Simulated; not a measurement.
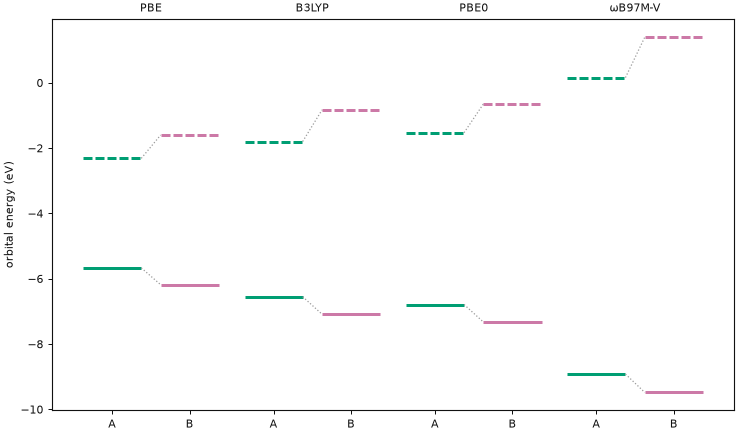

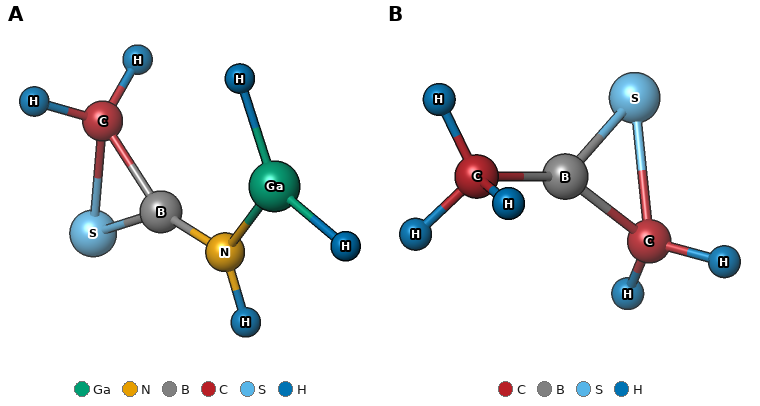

One change: A, CH₅BGaNS (SMILES [GaH2][NH]B1CS1), becomes B, C₂H₅BS (SMILES CB1CS1). GaNH₃ (bound through N) on B is replaced by CH₃. HOMO (solid) and LUMO (dashed) computed in def2-TZVPP at PBE0-D4/def2-TZVP geometries, both minima by their frequencies, gas phase. Empty levels above zero depend strongly on the basis.

Question: What does the change do to HOMO and LUMO?

Answer: PBE: the HOMO falls by 0.51 eV, the LUMO rises by 0.72 eV, and the separation goes from 3.35 to 4.58 eV. B3LYP: the HOMO falls by 0.54 eV, the LUMO rises by 0.97 eV, and the separation goes from 4.75 to 6.26 eV. PBE0: the HOMO falls by 0.54 eV, the LUMO rises by 0.88 eV, and the separation goes from 5.26 to 6.68 eV. ωB97M-V: the HOMO falls by 0.56 eV, the LUMO rises by 1.24 eV, and the separation goes from 9.08 to 10.88 eV.

Question: Do the functionals agree on the effect?

Answer: They agree on the direction for both levels; the HOMO shift lies between −0.56 and −0.51 eV and the LUMO shift between 0.72 and 1.24 eV, while the separations themselves differ by up to 6.3 eV between functionals.

Known limits of this run: one conformer of each flexible molecule.
